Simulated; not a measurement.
# A BaO/NaCl heterostructure: alignment and tunnelling, part 3 of 5

Is the second crystal in BaO/NaCl a barrier for electrons, for holes, or both? The lead is BaO rock salt(001) and the layer set into it NaCl rock salt(001), on a common net of side 3.96 Å (+0.0 % and -1.6 % against typed lattice constants near PBE's). Layer spacings come from each crystal relaxed along the normal on that net, and the joins take the mean spacing. The first steps treat the bulk crystals alone. PBEsol has lattice constants of its own, so the true strain differs.

PBEsol DFT, plane waves, PAW files (the session's first sound run).

So far, slowest decay at the grid energy nearest mid-gap (Å⁻¹): step 6 (transmission through the layer, stack BaO 7 / NaCl 1 …) 0.240.

## (7) T(E) of the stack, stack BaO 7 / NaCl 2, barrier thickness 5.56 Å

Level of this step: PBEsol DFT, plane waves, PAW files; ballistic transmission by layer matching, the first crystal as both leads.

System of this step: BaO (7) / NaCl (2). The cell holds 18 atoms: 7 O, 7 Ba, 2 Cl and 2 Na. Its edges and angles: a = 3.960 Å, b = 3.960 Å, c = 24.715 Å, α = 85.4°, β = 85.4°, γ = 90.0°. Regions: 0: BaO, 14 atoms (7 O and 7 Ba); 1: NaCl, 4 atoms (2 Cl and 2 Na). The structure's axis is c.

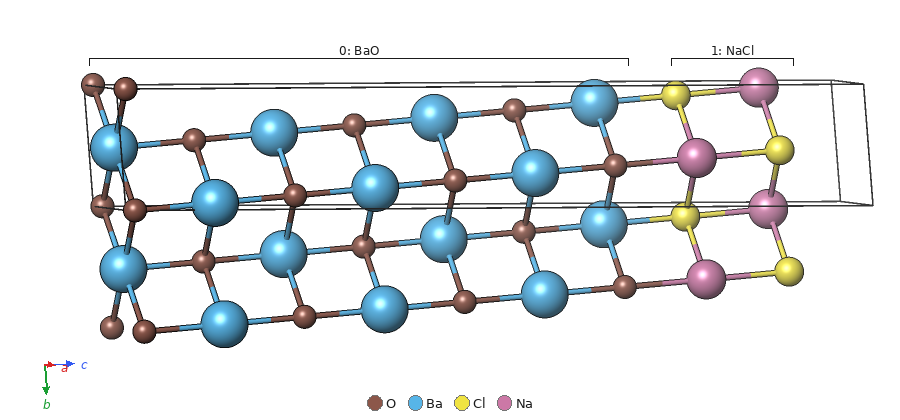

The cell of this step (oxygen brown, barium blue, chlorine yellow, sodium pink). 1×2×1 cells are drawn. Some periodic images of atoms are drawn too.

A thicker layer on the same net, with the same lead.

Contents of input.yaml:

```yaml
crystal:
  lattice:
    - [3.96, 0.0, 0.0]
    - [0.0, 3.96, 0.0]
    - [1.98, 1.98, 24.5561825084]
  atoms:
    - { symbol: O, position: [0.0, 0.0, 0.0] }
    - { symbol: Ba, position: [0.5, 0.5, 0.0] }
    - { symbol: O, position: [0.4448722597, 0.4448722597, 0.1102554807] }
    - { symbol: Ba, position: [-0.0551277403, -0.0551277403, 0.1102554807] }
    - { symbol: O, position: [-0.1102554807, -0.1102554807, 0.2205109614] }
    - { symbol: Ba, position: [0.3897445193, 0.3897445193, 0.2205109614] }
    - { symbol: O, position: [0.334616779, 0.334616779, 0.3307664421] }
    - { symbol: Ba, position: [-0.165383221, -0.165383221, 0.3307664421] }
    - { symbol: O, position: [-0.2205109614, -0.2205109614, 0.4410219228] }
    - { symbol: Ba, position: [0.2794890386, 0.2794890386, 0.4410219228] }
    - { symbol: O, position: [0.2243612983, 0.2243612983, 0.5512774035] }
    - { symbol: Ba, position: [-0.2756387017, -0.2756387017, 0.5512774035] }
    - { symbol: O, position: [-0.3307664421, -0.3307664421, 0.6615328842] }
    - { symbol: Ba, position: [0.1692335579, 0.1692335579, 0.6615328842] }
    - { symbol: Cl, position: [0.1131432333, 0.1131432333, 0.7737135333] }
    - { symbol: Na, position: [-0.3868567667, -0.3868567667, 0.7737135333] }
    - { symbol: Cl, position: [-0.4439096754, -0.4439096754, 0.8878193509] }
    - { symbol: Na, position: [0.0560903246, 0.0560903246, 0.8878193509] }
kpoints:
  mp_grid: { grid: [6, 6, 1] }
scf:
  occupations: { method: fixed }
  max_iter: 120
hamiltonian:
  xc: pbesol
output:
  eigenvalues: true
  transmission:
    leads: [[6, 8]]
    kpoints: [[0.0, 0.0]]
    e_range: [-1.5, 3.7]
    de: 0.07
  write_potential: true
  write_density: true
  volumetric_format: npy
  elf: true
```

Run with:

```sh
$ dft run input.yaml --threads 8 --pin off --max-ram 20480MiB --backend cpu --events-out ev --progress --plain --runs-dir out
```

Numbers of over 12 decimals in the logs are rounded to 6 here.

Log:

```text
Warning: crystal.symmetry: narrowed to the stabiliser of the k-point mesh — unitary ops 16 → 4; excluded 12 operations that carry a point of the 6×6×1 mesh (shift [0, 0, 0]) off the mesh (the run samples exactly the mesh kpoints.mp_grid names, as under crystal.symmetry.detect: false, and its converged state has the mesh's symmetry, not the crystal's; ε∞, the Born charges and the force constants of a linear response (`dielectric:` by the response, `phonons.method: dfpt`) are averaged over those of the crystal's operations that the state keeps within a tolerance, where `mesh_tensors`, `unaveraged_element` or `gamma_mean_max_change_ev_ang2` stands beside them; [rest of the remark cut]
[...]
Crystal: 18 atoms, lattice volume = 385.080 Å³
Basis set: ecut = 420 eV, 7607 PW (Γ)
Bands: 90, of which v1, the nominal top of the filled ones, is band 72 counted from 1 (71 counted from 0)
Symmetry: 4 space group operations
k-points: 13 of 36
[...]
SCF iter   1: F=—  HF=-50062.348879 eV  |F-HF|=—  |Δ(HF+E_count)|=         —  Δρ=1.33e-2  dr2=7.09e-1  ethr=1.77e-3  ⟨swp⟩=5.6  Hψ=4647  notcnv=0  defer=192
[...]
SCF iter   9: F=-50062.208959 eV  HF=-50062.208959 eV  |F-HF|=7.92e-9  |Δ(HF+E_count)|=   9.11e-8  Δρ=2.75e-6  dr2=2.97e-8  ethr=6.94e-11  ⟨swp⟩=16.3  Hψ=7402  notcnv=0
SCF 1 converged in 9 iterations: F = -50062.208959 eV  dr2 = 2.97e-8
[...]
transmission: 4 of 37 steps passed
transmission: 20 of 37 steps passed
transmission: 36 of 37 steps passed
transmission: 37 of 37 steps passed
SCF converged after 9 iterations
Free energy (F): -50062.208959 eV
[...]
Internal energy: -50062.208959 eV  (E = F + TS)
E sigma→0 (E₀):  -50062.208959 eV
Fermi energy:    7.457166 eV
[...]
--- Band table (eV; the first three rows and the last of 13) ---
  k-point 0: bands = [... 68 lower, 7.2761, 7.2836, 7.2836, 7.4572, 9.4328, 9.6460, 9.9759, 9.9822, ... 14 higher]
  k-point 1: bands = [... 68 lower, 7.0001, 7.0085, 7.0181, 7.3981, 10.0692, 10.2654, 10.4860, 10.5819, ... 14 higher]
  k-point 2: bands = [... 68 lower, 6.5870, 6.8484, 6.9869, 7.2409, 11.3200, 11.5718, 11.6173, 11.7137, ... 14 higher]
  k-point 12: bands = [... 68 lower, 7.4436, 7.4437, 7.4562, 7.4563, 9.6464, 9.6657, 10.1149, 10.1927, ... 14 higher]
--- Transmission ---
  basis      : 137 plane waves across, 37 finite elements along
  points     : 1, as listed
[...]
channels       : 0.000000e0 a spin
[...]
slowest decay  : 0.2423 /Å at (0.0000, 0.0000)
  junction   : crystal 0 to crystal 0, 9.25 to 31.10 Å
    transmission   : 0.000000e0 a spin
[...]
```

Wall time 2.9 s (8 threads of AMD EPYC 9R45, shared host); peak memory 1.9 GiB; 20 s of CPU time.

Numbers from this step:

```yaml
free_energy: -50062.2090 eV
fermi_energy: 7.457 eV
gap_on_the_k_mesh: 1.976 eV
step_of_the_lead_s_hamiltonian_over_a_period: 1.7 meV
```

One spin. Table of transmission, mean over the listed wavevectors by energy, zero at the highest filled level on the SCF mesh:

```csv
energy (eV),"transmission, mean over the listed wavevectors"
-1.500,0
-1.010,0.0476
-0.800,0.0557
-0.520,0.0384
-0.030,7.3e-4
0.530,0
1.020,0
1.510,0
2.000,3.2e-5
2.490,5.9e-4
2.980,0.00245
3.470,0.0576
3.610,0.0859
```

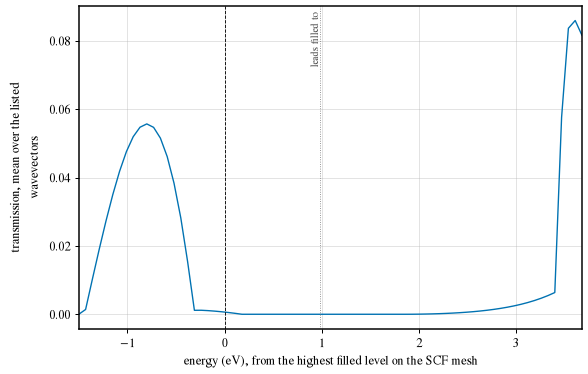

Transmission, mean over the listed wavevectors, plotted against energy.

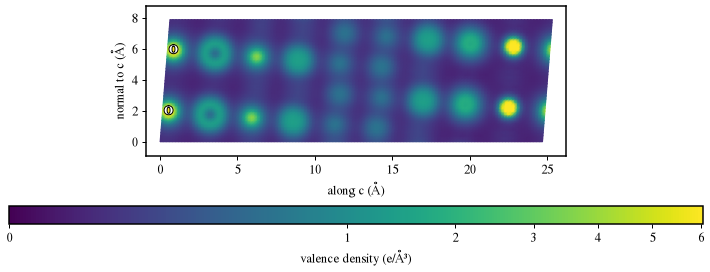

Valence density in the ca plane at fractional y = 0.000, with atoms of O within 0.2 Å of it. It is the smooth field of the valence electrons, not physical close to the nuclei. The map starts off the cell's origin, so that atoms lie inside it. The colour scale is stretched toward low values.

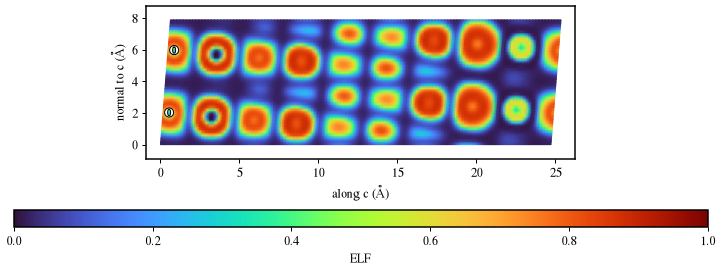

ELF in the ca plane at fractional y = 0.000, with atoms of O within 0.2 Å of it. It is the smooth field of the valence electrons, not physical close to the nuclei. The map starts off the cell's origin, so that atoms lie inside it.

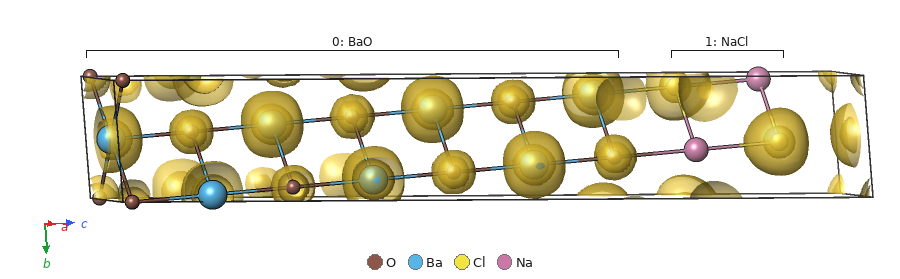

Surface of ELF = 0.81.

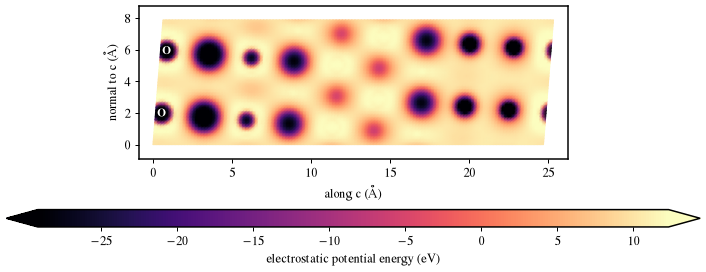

Electrostatic potential energy in the ca plane at fractional y = 0.000, with atoms of O within 0.2 Å of it. With pseudopotentials it is smooth inside the atoms' cores, unlike the true potential. The map starts off the cell's origin, so that atoms lie inside it.

At the listed wavevectors the lead's channels close after +0.11 eV and open again at +1.93 eV (grid energies). At +2.13 eV, 0.2 eV over the upper of these grid energies, the mean transmission is 1.1e-4, and at -0.09 eV it is 8.9e-4. In the worse lead the potential repeats within 1.7 meV, which the program lets pass.

## (8) T(E) of the stack, stack BaO 7 / NaCl 3, barrier thickness 8.36 Å

System of this step: BaO (7) / NaCl (3). The cell holds 20 atoms: 7 O, 7 Ba, 3 Cl and 3 Na. Cell: a = 3.960 Å, b = 3.960 Å, c = 27.358 Å, α = 90.0°, β = 90.0°, γ = 90.0°. Regions: 0: BaO, 14 atoms (7 O and 7 Ba); 1: NaCl, 6 atoms (3 Cl and 3 Na). The structure's axis is c.

A thicker layer on the same net, with the same lead.

Contents of input.yaml:

```yaml
crystal:
  lattice:
    - [3.96, 0.0, 0.0]
    - [0.0, 3.96, 0.0]
    - [0.0, 0.0, 27.3581857898]
  atoms:
    - { symbol: O, position: [0.0, 0.0, 0.0] }
    - { symbol: Ba, position: [0.5, 0.5, 0.0] }
    - { symbol: O, position: [0.5, 0.5, 0.0989632035] }
    - { symbol: Ba, position: [0.0, 0.0, 0.0989632035] }
    - { symbol: O, position: [0.0, 0.0, 0.1979264069] }
    - { symbol: Ba, position: [0.5, 0.5, 0.1979264069] }
    - { symbol: O, position: [0.5, 0.5, 0.2968896104] }
    - { symbol: Ba, position: [0.0, 0.0, 0.2968896104] }
    - { symbol: O, position: [0.0, 0.0, 0.3958528138] }
    - { symbol: Ba, position: [0.5, 0.5, 0.3958528138] }
    - { symbol: O, position: [0.5, 0.5, 0.4948160173] }
    - { symbol: Ba, position: [0.0, 0.0, 0.4948160173] }
    - { symbol: O, position: [0.0, 0.0, 0.5937792207] }
    - { symbol: Ba, position: [0.5, 0.5, 0.5937792207] }
    - { symbol: Cl, position: [0.5, 0.5, 0.6944704184] }
    - { symbol: Na, position: [0.0, 0.0, 0.6944704184] }
    - { symbol: Cl, position: [0.0, 0.0, 0.7968896104] }
    - { symbol: Na, position: [0.5, 0.5, 0.7968896104] }
    - { symbol: Cl, position: [0.5, 0.5, 0.8993088023] }
    - { symbol: Na, position: [0.0, 0.0, 0.8993088023] }
kpoints:
  mp_grid: { grid: [6, 6, 1] }
scf:
  occupations: { method: fixed }
  max_iter: 120
hamiltonian:
  xc: pbesol
output:
  eigenvalues: true
  transmission:
    leads: [[6, 8]]
    kpoints: [[0.0, 0.0]]
    e_range: [-1.5, 3.7]
    de: 0.07
  write_potential: true
  write_density: true
  volumetric_format: npy
```

Log:

```text
[...]
Crystal: 20 atoms, lattice volume = 429.020 Å³
Basis set: ecut = 420 eV, 8427 PW (Γ)
Bands: 100, of which v1, the nominal top of the filled ones, is band 80 counted from 1 (79 counted from 0)
Symmetry: 16 space group operations
[...]
k-points: 10 of 36
[...]
k-point 9: bands = [... 76 lower, 7.1351, 7.1351, 7.1476, 7.1476, 9.3455, 9.3455, 9.8562, 9.8562, ... 16 higher]
--- Transmission ---
  basis      : 137 plane waves across, 41 finite elements along
  points     : 1, as listed
[...]
channels       : 0.000000e0 a spin
[...]
slowest decay  : 0.2424 /Å at (0.0000, 0.0000)
  junction   : crystal 0 to crystal 0, 9.25 to 33.90 Å
    transmission   : 0.000000e0 a spin
[...]
[key lines of the parts left out:]
SCF converged after 10 iterations
Free energy (F): -52602.496261 eV
Fermi energy:    7.151695 eV
```

It took 2.9 s on 8 threads; peak memory 2.2 GiB; 20 s of CPU time.

At the listed wavevectors the lead's channels close after +0.11 eV and open again at +1.93 eV (grid energies). At +2.13 eV, 0.2 eV over the upper of these grid energies, the mean transmission is 1.0e-6, and at -0.09 eV it is 1.4e-5. In the worse lead the potential repeats within 1.7 meV, which the program lets pass.

## (9) Transmission through the layer, stack BaO 7 / NaCl 4, barrier thickness 11.16 Å

System of this step: BaO (7) / NaCl (4). The cell holds 22 atoms: 7 O, 7 Ba, 4 Cl and 4 Na. Cell: a = 3.960 Å, b = 3.960 Å, c = 30.290 Å, α = 86.3°, β = 86.3°, γ = 90.0°. Regions: 0: BaO, 14 atoms (7 O and 7 Ba); 1: NaCl, 8 atoms (4 Cl and 4 Na). The structure's axis is c.

A thicker layer on the same net, with the same lead.

Contents of input.yaml:

```yaml
crystal:
  lattice:
    - [3.96, 0.0, 0.0]
    - [0.0, 3.96, 0.0]
    - [1.98, 1.98, 30.160189071]
  atoms:
    - { symbol: O, position: [0.0, 0.0, 0.0] }
    - { symbol: Ba, position: [0.5, 0.5, 0.0] }
    - { symbol: O, position: [0.4551154388, 0.4551154388, 0.0897691225] }
    - { symbol: Ba, position: [-0.0448845612, -0.0448845612, 0.0897691225] }
    - { symbol: O, position: [-0.0897691225, -0.0897691225, 0.1795382449] }
    - { symbol: Ba, position: [0.4102308775, 0.4102308775, 0.1795382449] }
    - { symbol: O, position: [0.3653463163, 0.3653463163, 0.2693073674] }
    - { symbol: Ba, position: [-0.1346536837, -0.1346536837, 0.2693073674] }
    - { symbol: O, position: [-0.1795382449, -0.1795382449, 0.3590764899] }
    - { symbol: Ba, position: [0.3204617551, 0.3204617551, 0.3590764899] }
    - { symbol: O, position: [0.2755771938, 0.2755771938, 0.4488456124] }
    - { symbol: Ba, position: [-0.2244228062, -0.2244228062, 0.4488456124] }
    - { symbol: O, position: [-0.2693073674, -0.2693073674, 0.5386147348] }
    - { symbol: Ba, position: [0.2306926326, 0.2306926326, 0.5386147348] }
    - { symbol: Cl, position: [0.185024343, 0.185024343, 0.6299513139] }
    - { symbol: Na, position: [-0.314975657, -0.314975657, 0.6299513139] }
    - { symbol: Cl, position: [-0.3614276748, -0.3614276748, 0.7228553496] }
    - { symbol: Na, position: [0.1385723252, 0.1385723252, 0.7228553496] }
    - { symbol: Cl, position: [0.0921203074, 0.0921203074, 0.8157593853] }
    - { symbol: Na, position: [-0.4078796926, -0.4078796926, 0.8157593853] }
    - { symbol: Cl, position: [-0.4543317105, -0.4543317105, 0.9086634209] }
    - { symbol: Na, position: [0.0456682895, 0.0456682895, 0.9086634209] }
kpoints:
  mp_grid: { grid: [6, 6, 1] }
scf:
  occupations: { method: fixed }
  max_iter: 120
hamiltonian:
  xc: pbesol
output:
  eigenvalues: true
  transmission:
    leads: [[6, 8]]
    kpoints: [[0.0, 0.0]]
    e_range: [-1.5, 3.7]
    de: 0.07
  write_potential: true
  write_density: true
  volumetric_format: npy
```

Log:

```text
[...]
Crystal: 22 atoms, lattice volume = 472.960 Å³
Basis set: ecut = 420 eV, 9297 PW (Γ)
Bands: 110, of which v1, the nominal top of the filled ones, is band 88 counted from 1 (87 counted from 0)
Symmetry: 4 space group operations
k-points: 13 of 36
[...]
k-point 12: bands = [... 84 lower, 6.8836, 6.8836, 6.8962, 6.8962, 9.0957, 9.0967, 9.5917, 9.5972, ... 18 higher]
--- Transmission ---
  basis      : 137 plane waves across, 45 finite elements along
  points     : 1, as listed
[...]
channels       : 0.000000e0 a spin
[...]
slowest decay  : 0.2424 /Å at (0.0000, 0.0000)
  junction   : crystal 0 to crystal 0, 9.25 to 36.71 Å
    transmission   : 0.000000e0 a spin
[...]
[key lines of the parts left out:]
SCF converged after 10 iterations
Free energy (F): -55142.782936 eV
Fermi energy:    6.899579 eV
```

Run time: 3.8 s. Hardware: 8 threads; peak memory 2.6 GiB.

At the listed wavevectors the lead's channels close after +0.11 eV and open again at +1.93 eV (grid energies). At +2.13 eV, 0.2 eV over the upper of these grid energies, the mean transmission is 9.7e-9, and at -0.09 eV it is 2.2e-7. In the worse lead the potential repeats within 2 meV, which the program lets pass.

## (10) T(E) of the stack, stack BaO 7 / NaCl 5, barrier thickness 13.96 Å

System of this step: BaO (7) / NaCl (5). The cell holds 24 atoms: 7 O, 7 Ba, 5 Cl and 5 Na. Cell: a = 3.960 Å, b = 3.960 Å, c = 32.962 Å, α = 90.0°, β = 90.0°, γ = 90.0°. Regions: 0: BaO, 14 atoms (7 O and 7 Ba); 1: NaCl, 10 atoms (5 Cl and 5 Na). The structure's axis is c.

A thicker layer on the same net, with the same lead.

Contents of input.yaml:

```yaml
crystal:
  lattice:
    - [3.96, 0.0, 0.0]
    - [0.0, 3.96, 0.0]
    - [0.0, 0.0, 32.9621923523]
  atoms:
    - { symbol: O, position: [0.0, 0.0, 0.0] }
    - { symbol: Ba, position: [0.5, 0.5, 0.0] }
    - { symbol: O, position: [0.5, 0.5, 0.0821381563] }
    - { symbol: Ba, position: [0.0, 0.0, 0.0821381563] }
    - { symbol: O, position: [0.0, 0.0, 0.1642763125] }
    - { symbol: Ba, position: [0.5, 0.5, 0.1642763125] }
    - { symbol: O, position: [0.5, 0.5, 0.2464144688] }
    - { symbol: Ba, position: [0.0, 0.0, 0.2464144688] }
    - { symbol: O, position: [0.0, 0.0, 0.3285526251] }
    - { symbol: Ba, position: [0.5, 0.5, 0.3285526251] }
    - { symbol: O, position: [0.5, 0.5, 0.4106907814] }
    - { symbol: Ba, position: [0.0, 0.0, 0.4106907814] }
    - { symbol: O, position: [0.0, 0.0, 0.4928289376] }
    - { symbol: Ba, position: [0.5, 0.5, 0.4928289376] }
    - { symbol: Cl, position: [0.5, 0.5, 0.5764013064] }
    - { symbol: Na, position: [0.0, 0.0, 0.5764013064] }
    - { symbol: Cl, position: [0.0, 0.0, 0.6614078876] }
    - { symbol: Na, position: [0.5, 0.5, 0.6614078876] }
    - { symbol: Cl, position: [0.5, 0.5, 0.7464144688] }
    - { symbol: Na, position: [0.0, 0.0, 0.7464144688] }
    - { symbol: Cl, position: [0.0, 0.0, 0.83142105] }
    - { symbol: Na, position: [0.5, 0.5, 0.83142105] }
    - { symbol: Cl, position: [0.5, 0.5, 0.9164276313] }
    - { symbol: Na, position: [0.0, 0.0, 0.9164276313] }
kpoints:
  mp_grid: { grid: [6, 6, 1] }
scf:
  occupations: { method: fixed }
  max_iter: 120
hamiltonian:
  xc: pbesol
output:
  eigenvalues: true
  dos: { projected: true, e_range: [-5, 7], de: 0.05 }
  transmission:
    leads: [[6, 8]]
    kpoints: [[0.0, 0.0]]
    e_range: [-1.5, 3.7]
    de: 0.07
  write_potential: true
  write_density: true
  volumetric_format: npy
checkpoint:
  write: b5.run
  compress: false
  write_wavefunctions: false
```

Log:

```text
[...]
Crystal: 24 atoms, lattice volume = 516.900 Å³
Basis set: ecut = 420 eV, 10191 PW (Γ)
Bands: 120, of which v1, the nominal top of the filled ones, is band 96 counted from 1 (95 counted from 0)
Symmetry: 16 space group operations
[...]
k-points: 10 of 36
[...]
k-point 9: bands = [... 92 lower, 6.6751, 6.6751, 6.6877, 6.6877, 8.8875, 8.8875, 9.3866, 9.3866, ... 20 higher]
--- Transmission ---
  basis      : 137 plane waves across, 51 finite elements along
  points     : 1, as listed
[...]
channels       : 0.000000e0 a spin
[...]
slowest decay  : 0.2424 /Å at (0.0000, 0.0000)
  junction   : crystal 0 to crystal 0, 9.25 to 39.51 Å
    transmission   : 0.000000e0 a spin
[...]
[key lines of the parts left out:]
SCF converged after 10 iterations
Free energy (F): -57683.069085 eV
Fermi energy:    6.690969 eV
```

Run time: 4.1 s. Hardware: 8 threads; peak memory 2.9 GiB.

One spin. Transmission, mean over the listed wavevectors against energy, zero at the highest filled level on the SCF mesh:

```csv
energy (eV),"transmission, mean over the listed wavevectors"
-1.5000,0
-1.2200,4.8e-5
-1.0100,8.3e-5
-0.7300,9.7e-5
-0.5200,7.1e-5
-0.2400,6.2e-9
-0.0300,3.7e-9
0.2500,0
0.5300,0
0.7400,0
1.0200,0
1.2300,0
1.5100,0
1.7200,0
2.0000,1.9e-11
2.2800,3.2e-10
2.4900,1.4e-9
2.7700,8.2e-9
2.9800,2.9e-8
3.2600,1.5e-7
3.4700,0.0428
```

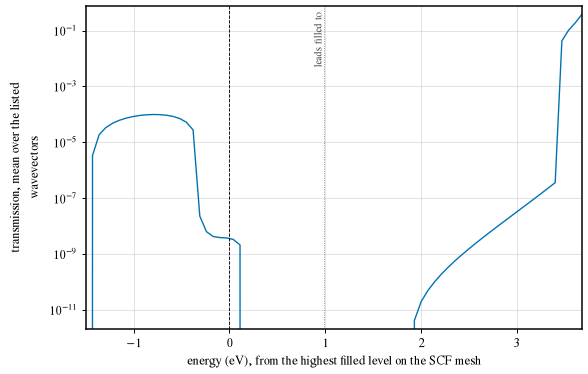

Transmission, mean over the listed wavevectors against energy.

At the listed wavevectors the lead's channels close after +0.11 eV and open again at +1.93 eV (grid energies). At +2.13 eV, 0.2 eV over the upper of these grid energies, the mean transmission is 9.2e-11, and at -0.09 eV it is 3.8e-9. In the worse lead the potential repeats within 2.4 meV, which the program lets pass.

(Part 3 of 5 ends here.)

[Logs are printed without paths, hosts, clocks, repeated set-up lines and the standing remarks that a program may print on its own settings, such as how far it seeks lower states.]

[Hosts, paths, dates, database ids (printed as entryN), source tags and the programs' standing remarks are cut or masked in the printed files.]
